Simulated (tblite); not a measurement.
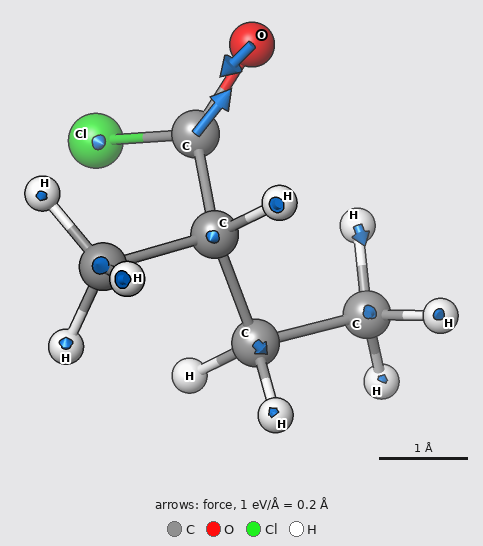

Starting geometry of C5H9ClO with the computed forces as blue arrows. A ball-and-stick model, seen from a free direction.

All numbers below come from GFN2-xTB geometry optimisation, gas phase in tblite 0.8.0. 

### Is this structure relaxed? If not, where do the atoms go?

It isn't relaxed: the largest force vector, on a C atom, is 3.44 eV/Å. The final displacements have little in common with the starting forces (cosine between the two patterns 0.23). After 78 geometry steps the energy has fallen by 13.5 kcal/mol. The largest move after the best rigid fit is that of an H atom, 0.74 Å. By element the largest moves are H 0.74 Å, Cl 0.31 Å, O 0.25 Å, C 0.10 Å. Among the contacts that change: C–O 1.231 → 1.185 Å, C–H 1.129 → 1.088 Å, C–C 1.508 → 1.535 Å, C–H 1.107 → 1.092 Å. Among the angles between lasting bonds that change: C–C–O 118.1° → 128.0°, C–C–Cl 122.2° → 113.0°, C–C–H 113.0° → 108.1°. Among other motions, groups turn about C–C by about 40°.

Time and hardware: the GFN2-xTB geometry optimisation behind this (16 atoms in its input) took 0.49 s of wall time on one thread of Arm Neoverse V1, with a peak memory of 0.18 GiB. The host was shared with other jobs, which can slow a run.
